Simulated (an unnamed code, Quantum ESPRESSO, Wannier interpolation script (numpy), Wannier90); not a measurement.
# free-standing triangular Os monolayer, spacing 3.069 A in the unnamed code and in Quantum ESPRESSO with Wannier90, part 2 of 2

The same cell of free-standing triangular Os monolayer, spacing 3.069 A goes through two programs. Which numbers are robust?

unnamed code, and Quantum ESPRESSO with Wannier90; PBE, plane waves, spinors with spin–orbit coupling; Wannier interpolation.

So far. Step 4 (Berry-phase sums): On the meshes from coarse to fine the spin Hall component z:xy at 200 K reads 0.109, 0.095 and 0.100 (hbar/e) e²/h. The value is small, and the last step changes it by about 0.005. Step 5 (Self-consistent run, Quantum ESPRESSO): The run ends ferromagnetic, in the typed pattern.

**8. Wannier90**

Level of this step: PBE plane-wave DFT on spinors with spin-orbit coupling, PseudoDojo norm-conserving fully relativistic potentials; Wannier functions (Wannier90).

Wannier90 first disentangles the subspace, then fixes the gauge.

w.win reads:

```
num_wann = 18
num_bands = 81
exclude_bands = 1-8
dis_win_max = 26.43
dis_froz_max = 1.78
dis_num_iter = 200
dis_conv_tol = 1e-7
dis_mix_ratio = 0.8
num_iter = 200
conv_tol = 1e-6
conv_window = 4
num_print_cycles = 50
guiding_centres = true
spinors = true
spn_formatted = true
write_u_matrices = true
begin projections
f=0.000000,0.000000,0.500000:s;p;d
end projections
begin unit_cell_cart
ang
 3.06900000 0.00000000 0.00000000
 -1.53450000 2.65783200 0.00000000
 0.00000000 0.00000000 14.00000000
end unit_cell_cart
begin atoms_frac
Os 0.00000000 0.00000000 0.50000000
end atoms_frac
mp_grid = 5 5 1
begin kpoints
 0.0000000000 0.0000000000 0.0000000000
 0.0000000000 0.2000000000 0.0000000000
 0.0000000000 0.4000000000 0.0000000000
 ... (the rest of the uniform mesh)
end kpoints
```

Command:

```sh
$ OMP_NUM_THREADS=1 mpirun -n 2 wannier90.x w > wannier90.out
```

What it wrote:

```text
[excerpt: banners, tables of k-points and intermediate centres left out]
                                    SYSTEM
                                    ------
                              Lattice Vectors (Ang)
                    a_1     3.069000   0.000000   0.000000
                    a_2    -1.534500   2.657832   0.000000
                    a_3     0.000000   0.000000  14.000000
                   Unit Cell Volume:     114.19641  (Ang^3)
                        Reciprocal-Space Vectors (Ang^-1)
                    b_1     2.047307   1.182013  -0.000000
[...]
 All done: wannier90 exiting
```

Read from the output:

```yaml
gauge_invariant_spread: 18.57 Å²
diagonal_spread: 0.01395 Å²
off_diagonal_spread: 5.007 Å²
total_spread: 23.59 Å²
```

Interpolated by postw90 (geninterp) along a path through the zone, the model misses the run's bands near the Fermi energy by 23 meV r.m.s. (158 meV at most).

**9. Berry-phase sums**

The same sums are made on Wannier90's model.

A script takes Wannier90's subspace and gauge as they are, with no iterations of its own, and reads the exact spin matrices. Pairs of states closer than 0.02 eV are damped in the spin and orbital sums (the key broadening serves the optics alone). Meshes are rounded to multiples of the Wannier mesh, and the results are averaged over the point group, which imposes its zeros and equalities. The key l_leaves_out drops the listed p shells from the orbital operator. The cell holds 14.0 Å along the normal, vacuum included. Logs give S/cm of that cell; tables and results give the sheet's conductance, and components with a current or field along the normal have no meaning. The axis is that of the majority spin, which the programs print as a positive magnetization.

berry.in reads:

```
seed = w
model = wannier90
reduce_mesh = true
fermi_energy = -1.22036
temperature = 200
threads = 2
electrons = 8
moments = 0.000 -0.000 1.782
meshes = 60 60 1  130 130 1  195 195 1
outer_window = -7.11 26.43
frozen_window = -7.11 1.78
l_leaves_out = 2  # p shells of the metals
broadening = 0.05
plane = -0.5 -0.5 -0.0  1 0 0  0 1 0
plane_points = 61
node_window = 0.2
node_mesh = 14
```

Command:

```sh
$ python berry.py berry.in
```

What it wrote:

```text
Wannier interpolation of Berry-phase quantities

 bands 81, functions 18, k-points 25 (5 5 1), neighbours 8
 states in the outer window: 76 to 80; frozen: 10 to 14
 subspace: Omega_I = 18.5736 A^2 [...]; least singular value of the projections 1.33e-01; [...]; share on the trial orbitals 0.9879
 total spread 23.5942 A^2
   n      centre (A)                     spread (A^2)
   1    0.2747    0.4433    6.3748     1.4810
   2   -0.4302   -0.3562    6.4003     1.3747
   3    0.2747    0.4566    7.6115     1.4796
   4   -0.4118   -0.3736    7.5977     1.3743
   5   -0.5304    0.1148    6.5081     1.4173
   6    0.5506   -0.1237    7.5975     1.3744
[...]
sums are averaged over 24 operations of the point group (12 with time reversal)
 Fermi level of the model for 8 electrons at 200 K: -1.2261 eV (-6 meV from the typed one)
 model ready after 1 s

 anomalous Hall conductivity at the Fermi level (S/cm)
   mesh            T = 0: yz          zx          xy    |  T: yz          zx          xy       seconds   points summed
   60   60    1          0.0         0.0      -267.2  |         0.0         0.0      -226.5       1.1      3600
  130  130    1          0.0         0.0      -219.7  |         0.0         0.0      -238.5       0.6      1750
  195  195    1          0.0         0.0      -247.7  |         0.0         0.0      -220.0       1.2      3675
 mesh 60 60 1: spin Hall z:xy x:yz y:zx      64.4      -4.3      53.5; orbital    1007.9    -281.6      51.9; Nernst   0.000   0.000  -0.329
 mesh 130 130 1: spin Hall z:xy x:yz y:zx      66.8      -4.4      53.4; orbital    1012.0    -281.8      51.9; Nernst   0.000   0.000  -0.165
 mesh 195 195 1: spin Hall z:xy x:yz y:zx      68.1      -4.5      53.3; orbital    1012.9    -281.7      52.0; Nernst   0.000   0.000  -0.304
 largest part removed by the averaging on the shifted mesh 60 60 1 (noise of model and mesh): ahc 1, shc 50, ohc 130

 at the Fermi level, T = 200 K: states below 8.001, density of states 1.461 /eV a cell
 anomalous Nernst conductivity yz zx xy (A/(m K)):     0.000     0.000    -0.304
 plasma energies xx yy zz (eV):    4.039    4.039    0.000
 spin moment of the model (muB):    0.000    0.000    1.926
 orbital moment about the atoms (muB):   0.0000   0.0000   0.3626
 spin Hall conductivity ((hbar/e) S/cm); rows current, columns field
   x         0.0        0.0        0.0
             0.0        0.0       -4.5
             0.0      -53.3        0.0
   y         0.0        0.0        4.5
             0.0        0.0        0.0
            53.3        0.0        0.0
   z         0.0       68.1        0.0
           -68.1        0.0        0.0
             0.0        0.0        0.0
 orbital (atom-centred) Hall conductivity ((hbar/e) S/cm); rows current, columns field
   x         0.0        0.0        0.0
             0.0        0.0     -281.7
             0.0      -52.0        0.0
   y         0.0        0.0      281.7
             0.0        0.0        0.0
            52.0        0.0        0.0
   z         0.0     1012.9        0.0
         -1012.9        0.0        0.0
             0.0        0.0        0.0
[...]
curvature map on 61 x 61 points: largest |Omega| x y z (A^2)       11.3        9.1       42.9

 touching points of neighbouring bands within 0.2 eV: 1 found (0 s; the search isn't exhaustive)
    k (fractional)              lower band  E-EF (eV)  Chern number
   0.1739  -0.0507   0.0000        9       0.011 line or unresolved

 done after 5 s
```

It took 5.5 s on 2 threads; peak memory 0.16 GiB.

The model follows the run's bands within 1.5 eV of the Fermi energy to 23 meV r.m.s. and 158 meV at worst, inside the 50 and 400 meV that were set as limits.

On the meshes from coarse to fine the Hall conductance at 200 K reads -0.819, -0.862 and -0.795 e²/h. The last step changes it by about 8 %.

On the meshes from coarse to fine the spin Hall component z:xy at 200 K reads 0.233, 0.241 and 0.246 (hbar/e) e²/h. The last step changes it by about 2 %, so at the Fermi energy the sum has settled for this model.

**10. Side by side**

Potentials: norm-conserving in the unnamed code, norm-conserving in Quantum ESPRESSO (the same PseudoDojo files). Cutoffs 810 and 857.2 eV, self-consistent meshes 8×8×1 and 8×8×1, smearing 0.05 and 0.05 eV.

| quantity | unnamed code | Quantum ESPRESSO |
| --- | --- | --- |
| Hall conductivity, xy (e²/h) | -0.838 | -0.795 |
| spin Hall conductivity ((hbar/e) e²/h) | 0.1 | 0.246 |
| miss along the path near the Fermi energy, r.m.s. (eV) | 0.03098 | 0.023 |

The runs together. Table of anomalous Hall conductivity by shift of the Fermi energy, zero at the neutral filling:

| shift of the Fermi energy (eV) | unnamed code (e²/h) | Quantum ESPRESSO (e²/h) |
| --- | --- | --- |
| -1.4 | 0.0790 | 1.03 |
| -1.2 | 0.665 | 1.13 |
| -1.0 | -0.455 | -0.463 |
| -0.8 | 0.423 | -0.033 |
| -0.6 | -1.40 | -1.24 |
| -0.4 | -4.05 | -4.06 |
| -0.2 | 0.097 | 0.256 |
| 0.0 | -0.838 | -0.795 |
| 0.2 | -0.057 | -0.893 |
| 0.4 | -1.36 | -1.44 |
| 0.6 | -4.03 | -3.80 |
| 0.8 | -4.68 | -4.83 |
| 1.0 | -1.20 | -1.17 |
| 1.2 | -0.991 | -1.03 |
| 1.4 | -1.57 | -1.36 |

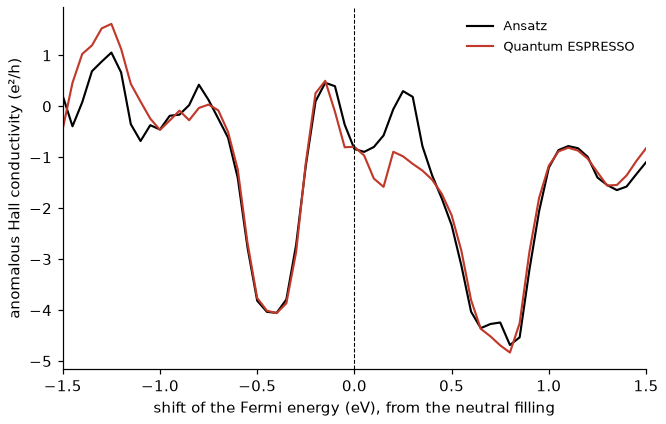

Anomalous Hall conductivity against shift of the Fermi energy.

**11. By hand**

The log gives -220.0 S/cm for a cell 14.00 Å high. A sheet's conductance is that value times the height: -220.0 S/cm × 14.00×10⁻⁸ cm = -3.080×10⁻⁵ S. One quantum is e²/h = 3.874×10⁻⁵ S, so the sheet carries -0.795 e²/h, whatever the vacuum.

**12. What came out**

* Hall conductivity, xy, the unnamed code: -0.838 e²/h
* Hall conductivity, xy, Quantum ESPRESSO: -0.795 e²/h
* spin Hall conductivity, the unnamed code: 0.1 (hbar/e) e²/h
* spin Hall conductivity, Quantum ESPRESSO: 0.246 (hbar/e) e²/h

What this shows: The Hall conductivities, -0.838 and -0.795, differ by 5.1 % of the larger, which lies inside the last mesh step of the sums (0.067), so no difference between the programs is shown. The spin Hall conductivities, 0.1 and 0.246, differ by 59 % of the larger, more than the last mesh step of either sum. The cause can lie in the models or in the self-consistent states themselves; these runs don't tell which. In doubt for the unnamed code: the spin Hall value (on the coarsest mesh the averaging over the point group removed a part that isn't small against it; on a common mesh the model from a second program gives 0.246 against 0.1 for one component). A shift of the Fermi energy by ±0.1 eV moves the largest component of the unnamed-code model between -0.895 and 0.394 e²/h, so doping, disorder or another functional can change it much. Leaving out the off-diagonal position elements (the tight-binding limit) moves the Hall vector by 2.9 %. In doubt for Quantum ESPRESSO: the spin Hall value (on the coarsest mesh the averaging over the point group removed a part that isn't small against it; on a common mesh the model from a second program gives 0.1 against 0.246 for one component). Over the scan the two curves (xy) lie furthest apart at a shift of 0.30 eV (0.185 against -1.13), which is 27 % of the larger curve's peak. Both models are summed by one script on like meshes, so this tests the states and the Wannier functions, not the sum. The spin operators differ too: projected for the unnamed code, exact for Quantum ESPRESSO. The self-consistent runs give net moments of 2.06 and 2.08 μB a cell. In the results only the spin Hall component with the spin along the moments is given; where spin–orbit splittings are small, it also hangs on the damping of close pairs (0.02 eV here). Only the intrinsic part is computed; wherever there are carriers, scattering adds side-jump and skew parts of either sign. The typed magnetic state was kept; it was not shown to be the lowest, and a real sample may order otherwise. The atoms were not relaxed.

[Logs and program files are shortened in this print: banners, set-up blocks, solver, clock and traceback lines can be left out without a mark of their own.]

[Logs are printed without paths, hosts, clocks, repeated set-up lines and the standing remarks that a program may print on its own settings, such as how far it seeks lower states.]

[Hosts, paths, dates, database ids (printed as entryN), source tags and the programs' standing remarks are cut or masked in the printed files.]

[Where a cell is said to come from a database of computed structures, the database is the Materials Project.]

[Lattice constants of own cells that a recipe calls measured were typed without a cited source.]

[This study's Quantum ESPRESSO runs used version 7.5.]
